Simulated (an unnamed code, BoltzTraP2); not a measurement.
## Band extrema and thermoelectric coefficients of SnO (invented, wurtzite type)

Aim: where do the bands of SnO (invented, wurtzite type) have their extrema, how heavy are electrons and holes, and what Seebeck coefficient follows?

Program: the unnamed code. Level of theory: DFT PBE, scalar-relativistic, plane waves, PAW. Results are calculated unless marked as measured.

### 1. Set-up

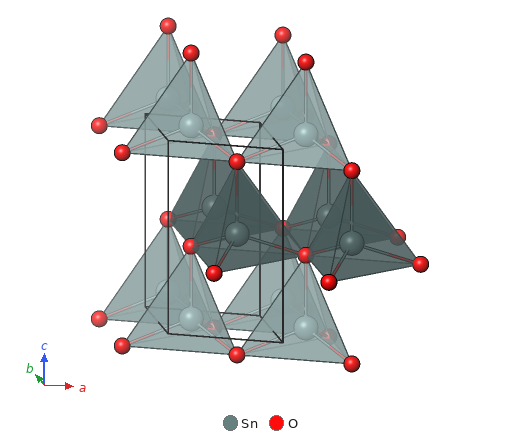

The cell as given, slightly off an axis (tin teal, oxygen red). 2×2×1 cells are drawn. Some periodic images of atoms are drawn too.

### 2. A first look on a coarse mesh

A cheap first run: it tells metal from semiconductor and sets the mesh and the occupations of what follows.

The input, input.yaml:

```yaml
crystal:
  lattice:
    - [3.607282, 0.0, 0.0]
    - [-1.803641, 3.123998, 0.0]
    - [0.0, 0.0, 5.89069]
  atoms:
    - { symbol: Sn, position: [0.333333, 0.666667, 0.0] }
    - { symbol: Sn, position: [0.666667, 0.333333, 0.5] }
    - { symbol: O, position: [0.333333, 0.666667, 0.375] }
    - { symbol: O, position: [0.666667, 0.333333, 0.875] }
kpoints:
  mp_grid: { grid: [6, 6, 4] }
hamiltonian:
  xc: pbe
scf:
  occupations: { method: gaussian, width: 0.1 }
output:
  forces: true
  stress: true
  eigenvalues: true
```

Started as:

```console
dft run input.yaml --threads 2 --pin off --max-ram 5120MiB --backend cpu --events-out ev --progress --plain --runs-dir out
```

Numbers of over 12 decimals in the logs are rounded to 6 here.

Output:

```text
Warning: the atoms were moved onto the symmetric positions of the space group found under crystal.symmetry.tolerance 1.0e-5 (fractional; no operation is sought that the atoms, as they stand in a round, miss by more than twice it, and no atom is moved by as much as it), and the run uses the moved positions. Before a round's move an operation carried an atom to 3.61e-6 Å from where it should land, the largest such dist [...]
Engine: dft, aarch64-unknown-linux-gnu
Pseudopotentials: kind: paw
Pseudopotential: Sn, paw, valence charge 14, recommended cutoff 420 eV (normal), Sn.paw
Pseudopotential: O, paw, valence charge 6, recommended cutoff 420 eV (normal), O.paw
Functional definition: PBE
  parameter kappa = 0.804
  parameter beta = 0.066725
  exchange = pbe_x(kappa = kappa, mu = beta*pi^2/3)
  correlation = pbe_c(beta = beta)
Crystal: 4 atoms, lattice volume = 66.383 Å³
Basis set: ecut = 420 eV, 1291 PW (Γ), exchange–correlation on 50×50×80 points (8 copies of the dense FFT grid, shifted against one another)
Bands: 24, of which v1, the nominal top of the filled ones, is band 20 counted from 1 (19 counted from 0)
Symmetry: 12 space group operations
Space group: P63mc (ITA 186), of the structure as read, at distance tolerance 4.0e-5 Å
k-points: 21 of 144 (time reversal used)
Non-local potential: Sn, projectors of the file, l = 0: 2, l = 1: 2, l = 2: 2, l = 3: 2
Non-local potential: O, projectors of the file, l = 0: 2, l = 1: 2, l = 2: 1
PAW form: soft (Blöchl's): semilocal exchange-correlation on the pseudo side does not see the compensation charge
PAW one-centre angular grid: Sn, 590 points (default); XC on 64 Gauss nodes
PAW one-centre angular grid: O, 110 points (default); XC on 64 Gauss nodes
Initial density: superposition of atomic densities (neutral atoms: chi_scale 0, normalization atom), corrected by the library's trained network
Initial wavefunctions: pseudopotential atomic-orbital guess
Functional: x = pbe(κ = 0.804, μ = 0.219515), c = pbe(β = 0.066725)
SCF iter   1: F=—  HF=-13180.755290 eV  |F-HF|=—  |Δ(HF+E_count)|=         —  Δρ=8.96e-3  dr2=5.78e-2  ethr=1.77e-3  ⟨swp⟩=6.1  Hψ=2343  notcnv=0
preconditioner: auto → Resta (q_TF=auto, 2.507 Å⁻¹)  ε∞=3.6  [insulator: Δε(μ)=0.493 eV  Ē_g=17.851 eV  σ=0.100 eV  W_gap=1.00  n_scr=22 (ndim 8)  ℏωp=28.8 eV  f_vac=0.006  D(μ)=0.00/eV (n_scr^D=0)  ε∞_Penn≈3.6]
SCF iter   2: F=—  HF=-13180.745408 eV  |F-HF|=—  |Δ(HF+E_count)|=   9.88e-3  Δρ=3.07e-3  dr2=7.95e-3  ethr=1.44e-4  ⟨swp⟩=1.7  Hψ=736  notcnv=0
SCF iter   3: F=—  HF=-13180.744138 eV  |F-HF|=—  |Δ(HF+E_count)|=   1.27e-3  Δρ=7.56e-4  dr2=4.02e-4  ethr=1.99e-5  ⟨swp⟩=2.0  Hψ=627  notcnv=0
SCF iter   4: F=—  HF=-13180.744119 eV  |F-HF|=—  |Δ(HF+E_count)|=   1.92e-5  Δρ=1.38e-4  dr2=1.45e-5  ethr=1.01e-6  ⟨swp⟩=2.6  Hψ=813  notcnv=0
SCF iter   5: F=—  HF=-13180.744113 eV  |F-HF|=—  |Δ(HF+E_count)|=   6.65e-6  Δρ=4.20e-5  dr2=1.48e-6  ethr=3.62e-8  ⟨swp⟩=2.0  Hψ=924  notcnv=0
SCF iter   6: F=-13180.744113 eV  HF=-13180.744113 eV  |F-HF|=5.44e-8  |Δ(HF+E_count)|=   6.82e-7  Δρ=9.61e-6  dr2=7.16e-8  ethr=2.50e-10  ⟨swp⟩=3.5  Hψ=2239  notcnv=0
SCF 1 converged in 6 iterations: F = -13180.744113 eV  dr2 = 7.16e-8
  greatest PAW one-centre occupation: 0.993 electrons in one spin orbital (limit 2), on the Sn atom at site 1 (counted from 0), in its partial waves of l = 2
SCF converged after 6 iterations
Free energy (F): -13180.744113 eV
Harris-Foulkes:  -13180.744113 eV  (|F-HF|=5.44e-8)
Internal energy: -13180.744104 eV  (E = F + TS)
E sigma→0 (E₀):  -13180.744108 eV
Entropy (-TS):   -0.000010 eV (-0.002 meV/atom)
Fermi energy:    11.923325 eV
--- Per-component energies (eV) ---
  E_band       = -149.018658
  E_kinetic    = 730.484638
  E_local      = -2374.506931  (includes V_loc(G=0)·N_el)
  E_nonlocal   = 31.587816
  E_hartree    = 1312.094132
  E_xc         = -917.116303
  E_vxc        = -385.680617  (∫ρ·V_xc dr)
  E_paw        = -8584.380292  (= ΣΔE_a)
  E_vpaw       = -775.102880  (= ΣTr[D̂ρ^β])
  E_aug_tail   = 0.004670  (compensation charges beyond the density's cutoff)
  E_ewald      = -3378.911834
  E_smearing   = -0.000010  (= −TS)
  E_closure    = 0.000000  (closes the sum)
  Σ components = -13180.744113   (vs F -13180.744113, Δ=0.00e0)
--- Forces (eV/Å), atoms counted from 1 ---
  atom   1  Sn    -0.00000000    -0.00000000     0.15002500
  atom   2  Sn     0.00000000     0.00000000     0.15002500
  atom   3  O      0.00000000    -0.00000000    -0.15003215
  atom   4  O      0.00000000     0.00000000    -0.15003215
  max |Σ_I F_I| component: 1.43e-5 eV/Å
--- Stress (GPa, compression-positive) ---
       21.636361      -0.000000      -0.000000
       -0.000000      21.636361       0.000000
       -0.000000      -0.000000      22.793418
  P = ⅓ Tr σ = 22.0220 GPa (220.220 kbar)
--- Band table (eV; the first three rows and the last of 21) ---
  k-point 0: bands = [... 16 lower, 6.7237, 6.7410, 6.7410, 8.8543, 13.1300, 16.2373, 16.2373, 16.7002]
  k-point 1: bands = [... 16 lower, 6.6587, 6.6587, 7.3800, 8.7665, 13.2090, 15.4380, 16.2944, 16.2944]
  k-point 2: bands = [... 16 lower, 6.4623, 6.4623, 8.2902, 8.2902, 13.8720, 13.8720, 16.5277, 16.5277]
  k-point 20: bands = [... 16 lower, 5.9267, 5.9267, 11.0513, 11.0513, 13.1265, 13.1265, 13.1425, 13.1425]
```

It took 2.4 s on 2 threads of Arm Neoverse N1, shared host; peak memory 0.29 GiB.

A gap read on the k-mesh alone can miss the band edges.

This step gave:

| Quantity | Value |
| --- | --- |
| free energy | -13180.7441 eV |
| pressure | 22.02 GPa |
| energy per atom | -3295.1860 eV |
| volume per atom | 16.60 Å³ |
| VBM k | 0.1667, 0.3333, 0 |
| CBM k | 0, -0.5, 0 |
| gap on the ground-state mesh | 0.4966 eV |
| direct gap on the ground-state mesh | 0.8262 eV |

Force by atom:

```
atom  x (eV/Å)  y (eV/Å)  z (eV/Å)   size
 Sn1     0.000     0.000     0.150  0.150
 Sn2     0.000     0.000     0.150  0.150
  O3     0.000     0.000    -0.150  0.150
  O4     0.000     0.000    -0.150  0.150
```

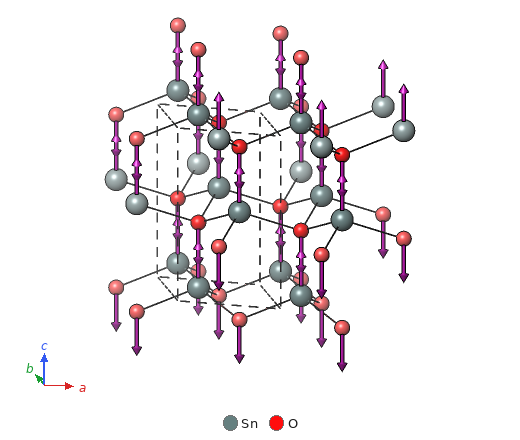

Force as arrows, the longest 0.150 eV/Å. 2×2×1 cells are drawn. Some periodic images of atoms are drawn too.

The cell starts compressed (22.0 GPa), and the mesh shows a gap of 0.50 eV.

### 3. Rough relaxation

The start is far from rest, so a rough relaxation on the coarse mesh comes first.

input.yaml, as its differences from that of step 2:

```diff
@@ -20 +20,6 @@
   eigenvalues: true
+relax:
+  adjacent_minimum: "off"
+  f_tol: 0.05
+  max_steps: 80
+  cell: { stress_tol: 0.5 }
```

Output:

```text
[...]
Crystal: 4 atoms, lattice volume = 66.383 Å³
Basis set: ecut = 420 eV, 1291 PW (Γ), exchange–correlation on 50×50×80 points (8 copies of the dense FFT grid, shifted against one another)
Bands: 24, of which v1, the nominal top of the filled ones, is band 20 counted from 1 (19 counted from 0)
Symmetry: 12 space group operations
[...]
k-points: 21 of 144 (time reversal used)
[...]
SCF iter   1: F=—  HF=-13180.755290 eV  |F-HF|=—  |Δ(HF+E_count)|=         —  Δρ=8.96e-3  dr2=5.78e-2  ethr=1.77e-3  ⟨swp⟩=6.1  Hψ=2343  notcnv=0
[...]
SCF iter   6: F=-13180.744113 eV  HF=-13180.744113 eV  |F-HF|=5.44e-8  |Δ(HF+E_count)|=   6.82e-7  Δρ=9.61e-6  dr2=7.16e-8  ethr=2.50e-10  ⟨swp⟩=3.5  Hψ=2243  notcnv=0
SCF 1 converged in 6 iterations: F = -13180.744113 eV  dr2 = 7.16e-8
[...]
relax step   1: F+E_penalty+E_count = -13180.74411333 eV  Δ(F+E_penalty+E_count) = +0.000e0 eV  max|allowed force component| = 1.500e-1 eV/Å  Δτ_max = 0.0000 Å  P = +22.022 GPa  Ω = 66.383 Å³  (6 SCF iters, dr2 threshold 1.00e-7 eV, accepted)
Crystal: 4 atoms, lattice volume = 75.568 Å³
Basis set: ecut = 420 eV, 1497 PW (Γ), exchange–correlation on 50×50×80 points (8 copies of the dense FFT grid, shifted against one another)
[...]
iter 1 solved again at ethr=8.55e-5 eV; its pass at ethr=3.10e-3 eV (dr2=3.42e-2 eV) is discarded
[...]
SCF iter   6: F=-13181.502310 eV  HF=-13181.502310 eV  |F-HF|=3.69e-7  |Δ(HF+E_count)|=   9.10e-6  Δρ=1.70e-5  dr2=2.43e-7  ethr=1.00e-9  ⟨swp⟩=5.2  Hψ=2556  notcnv=0
SCF 2 converged in 6 iterations: F = -13181.502310 eV  dr2 = 2.43e-7
[...]
relax step   2: F+E_penalty+E_count = -13181.50231050 eV  Δ(F+E_penalty+E_count) = -7.582e-1 eV  max|allowed force component| = 4.741e-2 eV/Å  Δτ_max = 0.0080 Å  P = +6.448 GPa  Ω = 75.568 Å³  energy of the carried Pulay correction = -2.572e-2 eV  (6 SCF iters, dr2 threshold 4.00e-7 eV, accepted)
Crystal: 4 atoms, lattice volume = 80.163 Å³
Basis set: ecut = 420 eV, 1581 PW (Γ), exchange–correlation on 50×50×80 points (8 copies of the dense FFT grid, shifted against one another)
[...]
SCF iter   6: F=-13181.595426 eV  HF=-13181.595426 eV  |F-HF|=1.19e-7  |Δ(HF+E_count)|=   2.17e-6  Δρ=8.74e-6  dr2=7.09e-8  ethr=1.00e-9  ⟨swp⟩=6.2  Hψ=2254  notcnv=0
SCF 3 converged in 6 iterations: F = -13181.595426 eV  dr2 = 7.09e-8
[...]
relax step   3: F+E_penalty+E_count = -13181.59542642 eV  Δ(F+E_penalty+E_count) = -9.312e-2 eV  max|allowed force component| = 1.373e-2 eV/Å  Δτ_max = 0.0022 Å  P = +1.039 GPa  Ω = 80.163 Å³  energy of the carried Pulay correction = -3.738e-2 eV  (6 SCF iters, dr2 threshold 4.00e-7 eV, accepted)
[... from here on, the SCF cycles and remarks between the steps are left out ...]
relax step   4: F+E_penalty+E_count = -13181.59661701 eV  Δ(F+E_penalty+E_count) = -1.191e-3 eV  max|allowed force component| = 1.235e-2 eV/Å  Δτ_max = 0.0014 Å  P = +0.058 GPa  Ω = 81.135 Å³  energy of the carried Pulay correction = -3.975e-2 eV  (5 SCF iters, dr2 threshold 4.00e-7 eV, accepted)
relax step   5: F+E_penalty+E_count = -13181.59675068 eV  Δ(F+E_penalty+E_count) = -1.337e-4 eV  max|allowed force component| = 1.748e-2 eV/Å  Δτ_max = 0.0026 Å  P = -0.070 GPa  Ω = 81.286 Å³  energy of the carried Pulay correction = -4.012e-2 eV  (6 SCF iters, accepted)
relax step   6: F+E_penalty+E_count = -13181.59920954 eV  Δ(F+E_penalty+E_count) = -2.459e-3 eV  max|allowed force component| = 8.967e-2 eV/Å  Δτ_max = 0.0402 Å  P = -1.695 GPa  Ω = 82.636 Å³  energy of the carried Pulay correction = -4.336e-2 eV  (8 SCF iters, accepted)
relax step   7: F+E_penalty+E_count = -13181.60588627 eV  Δ(F+E_penalty+E_count) = -6.677e-3 eV  max|allowed force component| = 9.255e-2 eV/Å  Δτ_max = 0.0119 Å  P = -1.717 GPa  Ω = 82.343 Å³  energy of the carried Pulay correction = -4.266e-2 eV  (6 SCF iters, dr2 threshold 4.00e-7 eV, accepted)
relax step   8: F+E_penalty+E_count = -13181.62398913 eV  Δ(F+E_penalty+E_count) = -1.810e-2 eV  max|allowed force component| = 2.176e-2 eV/Å  Δτ_max = 0.0050 Å  P = +0.383 GPa  Ω = 80.058 Å³  energy of the carried Pulay correction = -3.712e-2 eV  (6 SCF iters, dr2 threshold 4.00e-7 eV, accepted)
relax step   9: F+E_penalty+E_count = -13181.75599492 eV  Δ(F+E_penalty+E_count) = -1.320e-1 eV  max|allowed force component| = 2.432e-2 eV/Å  Δτ_max = 0.0000 Å  P = +2.176 GPa  Ω = 80.058 Å³  stress off target by 2.79e0 GPa  SCF on the basis re-selected at this cell (its energy is not comparable with the rows above)  (7 SCF iters)
relax step  10: F+E_penalty+E_count = -13181.78531437 eV  Δ(F+E_penalty+E_count) = -2.932e-2 eV  max|allowed force component| = 2.409e-2 eV/Å  Δτ_max = 0.0201 Å  P = +0.636 GPa  Ω = 81.498 Å³  energy of the carried Pulay correction = -2.737e-3 eV  (6 SCF iters, dr2 threshold 4.00e-7 eV, accepted)
relax step  11: F+E_penalty+E_count = -13181.78693590 eV  Δ(F+E_penalty+E_count) = -1.622e-3 eV  max|allowed force component| = 3.504e-3 eV/Å  Δτ_max = 0.0040 Å  P = -0.078 GPa  Ω = 82.597 Å³  energy of the carried Pulay correction = -5.370e-3 eV  (6 SCF iters, dr2 threshold 4.00e-7 eV, accepted)
Basis set: ecut = 420 eV, 1591 PW (Γ), exchange–correlation on 60×60×80 points (8 copies of the dense FFT grid, shifted against one another)
[...]
SCF iter   5: F=-13181.794767 eV  HF=-13181.794767 eV  |F-HF|=1.38e-10  |Δ(HF+E_count)|=   2.28e-8  Δρ=9.44e-7  dr2=5.43e-10  ethr=1.00e-11  ⟨swp⟩=5.4  Hψ=1923  notcnv=0
SCF 12 converged in 5 iterations: F = -13181.794767 eV  dr2 = 5.43e-10
relax step  12: F+E_penalty+E_count = -13181.79476719 eV  Δ(F+E_penalty+E_count) = -7.831e-3 eV  max|allowed force component| = 4.195e-3 eV/Å  Δτ_max = 0.0000 Å  P = -0.042 GPa  Ω = 82.597 Å³  stress off target by 2.69e-1 GPa  SCF on the basis re-selected at this cell (its energy is not comparable with the rows above)  (5 SCF iters)
[...]
SCF converged after 5 iterations
Free energy (F): -13181.794767 eV
[...]
Internal energy: -13181.794767 eV  (E = F + TS)
E sigma→0 (E₀):  -13181.794767 eV
Fermi energy:    8.331869 eV
[...]
--- Forces (eV/Å), atoms counted from 1 ---
  atom   1  Sn    -0.00000000    -0.00000000    -0.00419270
  atom   2  Sn     0.00000000     0.00000000    -0.00419270
  atom   3  O     -0.00000000    -0.00000000     0.00419655
  atom   4  O      0.00000000     0.00000000     0.00419655
  max |Σ_I F_I| component: 7.71e-6 eV/Å
--- Stress (GPa, compression-positive) ---
        0.071208      -0.000000      -0.000000
       -0.000000       0.071208      -0.000000
       -0.000000       0.000000      -0.268712
  P = ⅓ Tr σ = -0.0421 GPa (-0.421 kbar)
--- Band table (eV; the first three rows and the last of 21) ---
  k-point 0: bands = [... 16 lower, 4.5259, 4.6223, 4.6223, 4.9088, 10.9556, 11.4378, 11.4378, 12.2688]
  k-point 1: bands = [... 16 lower, 4.5139, 4.5139, 5.0384, 5.3089, 10.7193, 11.4501, 11.4501, 12.0333]
  k-point 2: bands = [... 16 lower, 4.2444, 4.2444, 5.6560, 5.6560, 11.0529, 11.0529, 11.6371, 11.6371]
  k-point 20: bands = [... 16 lower, 4.3023, 4.3023, 7.6576, 7.6576, 9.2119, 9.2119, 10.3138, 10.3138]
--- Relaxed structure (10 steps of the walk, 10 accepted, 2 SCFs on fresh bases) ---
  F+E_penalty+E_count = -13181.79476719 eV   max|allowed force component| = 4.195e-3 eV/Å   (the final SCF, on the basis selected at the relaxed cell)
  cell:  # Å, volume = 82.5973 Å³
    - [4.142424, -9.902109082583556e-18, -6.133502478280207e-18]
    - [-2.071212, 3.587444, 3.066751239140114e-18]
    - [-1.001600674688628e-17, 0, 5.558101]
  atoms:
    - { symbol: Sn, position: [0.333333, 0.666667, -0.011390] }
    - { symbol: Sn, position: [0.666667, 0.333333, 0.488610] }
    - { symbol: O, position: [0.333333, 0.666667, 0.386390] }
    - { symbol: O, position: [0.666667, 0.333333, 0.886390] }
```

Run time: 37 s. Hardware: 2 threads; peak memory 0.34 GiB; 71 s of CPU time.

Relaxation path:

```
step  energy less that of the first step (eV)  largest force component (eV/Å)  pressure (GPa)  volume (Å³)
   1                                   0.0000                          0.1500           22.02        66.38
   2                                  -0.7582                          0.0474            6.45        75.57
   3                                  -0.8513                          0.0137            1.04        80.16
   4                                  -0.8525                          0.0124            0.06        81.13
   5                                  -0.8526                          0.0175           -0.07        81.29
   6                                  -0.8551                          0.0897           -1.70        82.64
   7                                  -0.8618                          0.0926           -1.72        82.34
   8                                  -0.8799                          0.0218            0.38        80.06
  9*                                  -1.0119                          0.0243            2.18        80.06
  10                                  -1.0412                          0.0241            0.64        81.50
  11                                  -1.0428                          0.0035           -0.08        82.60
 12*                                  -1.0507                          0.0042           -0.04        82.60
```

Relaxation steps marked * repeat the geometry before them on a plane-wave basis chosen anew for their cell, so energy and pressure can jump there.

Forces are held to the 12 operations that the run works with; a distortion that breaks them can't arise in this run.

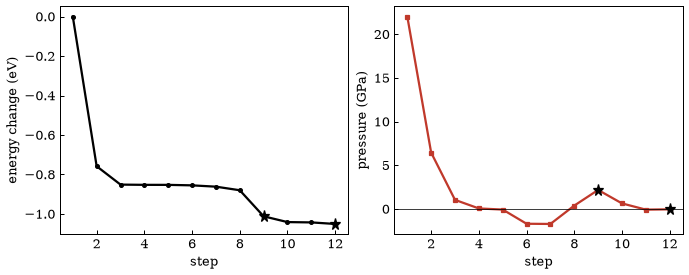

Energy and pressure along the relaxation. Stars mark steps on a basis chosen anew.

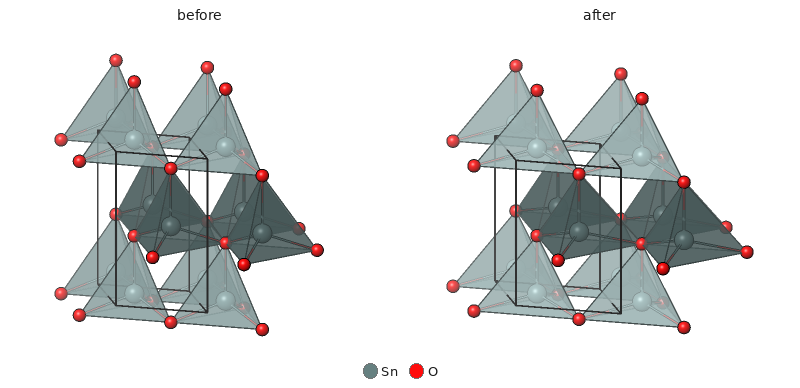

Before and after, at one scale.

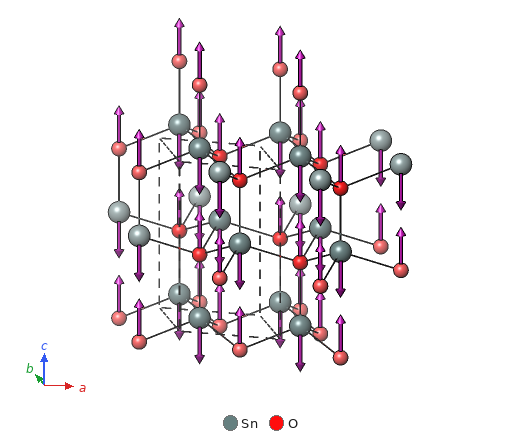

Displacements in the relaxation, exaggerated, measured against the changing cell; the longest in the cell stands for 0.06 Å. 2×2×1 cells are drawn. Some periodic images of atoms are drawn too.

```
     cell as run  before  after   change
           a (Å)   3.607  4.142  +14.8 %
           b (Å)   3.607  4.142  +14.8 %
           c (Å)   5.891  5.558   -5.6 %
volume (Å³/atom)   16.60  20.65  +24.4 %
```

The atoms that moved most (Å, as changes of fractional coordinates times the final cell):

```
atom     dx     dy      dz  length
  O3  0.000  0.000   0.063   0.063
 Sn1  0.000  0.000  -0.063   0.063
 Sn2  0.000  0.000  -0.063   0.063
  O4  0.000  0.000   0.063   0.063
```

The relaxed structure:

```cif
data_structure
_symmetry_space_group_name_H-M 'P 1'
_symmetry_Int_Tables_number 1
_cell_length_a 4.1424
_cell_length_b 4.1424
_cell_length_c 5.5581
_cell_angle_alpha 90.000
_cell_angle_beta 90.000
_cell_angle_gamma 120.000
_cell_volume 82.60
loop_
_atom_site_label
_atom_site_type_symbol
_atom_site_fract_x
_atom_site_fract_y
_atom_site_fract_z
_atom_site_occupancy
Sn1 Sn 0.33333 0.66667 0.98861 1
Sn2 Sn 0.66667 0.33333 0.48861 1
O3 O 0.33333 0.66667 0.38639 1
O4 O 0.66667 0.33333 0.88639 1
```

Numbers from this step:

```yaml
free_energy: -13181.7948 eV
pressure: -0.04210 GPa
energy_per_atom: -3295.4487 eV
volume_per_atom: 20.65 Å³
vbm_k: 0.3333, 0.3333, -0.5
cbm_k: 0, -0.5, 0.25
gap_on_the_ground_state_mesh: 1.351 eV
direct_gap_on_the_ground_state_mesh: 1.554 eV
```

The relaxation ends with a largest force component of 0.0042 eV/Å and a pressure of -0.04 GPa.

(Continued in part 2 of 4.)

[Launcher and loader lines and one remark on files are left out of these logs.]

[Logs are printed without paths, hosts, clocks, repeated set-up lines and the standing remarks that a program may print on its own settings, such as how far it seeks lower states.]

[Hosts, paths, dates, database ids (printed as entryN), source tags and the programs' standing remarks are cut or masked in the printed files.]
